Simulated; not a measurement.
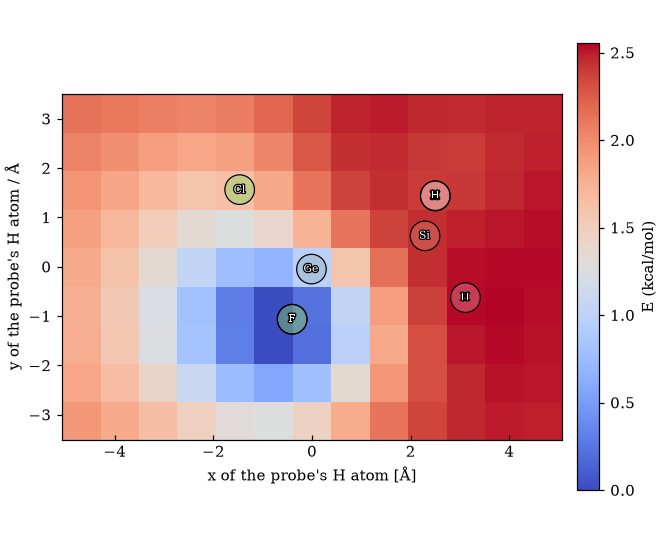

Energy landscape of ClF₂GeH₃Si (SMILES [F][Ge]([F])([SiH3])[Cl]) with the probe H2O. The probe is moved over a plane parallel to the molecule's main plane, 3.89 Å above it. First axis: x of the probe's H atom. Second axis: y of the probe's H atom. Nothing is relaxed (molecule and probe rigid, the probe upright with H nearest the plane). The scan uses a 13 × 9 grid. Points are written as (first, second). Energies are in kcal/mol, from the lowest grid point. Method: RKS PBE-D4/def2-SVPD.

The picture shows one coloured cell a grid point, labelled circles for the molecule's atoms, projected on the plane. 

**Describe this landscape.**

The lowest grid point is at (−0.78 Å, −1.56 Å). The bottom of the well lies between grid points, at about (−0.64 Å, −1.16 Å), about 0.1 kcal/mol lower on the interpolated surface. The highest grid point, (3.90 Å, −0.78 Å), lies 2.55 kcal/mol above the lowest. Fitted over the points near the minimum, the curvatures are about 0.043 and 0.055 eV/Å² along the soft and the stiff direction.

Time for the 117 points that were run: 29 min on 1 thread of Arm Neoverse V2 (shared host).
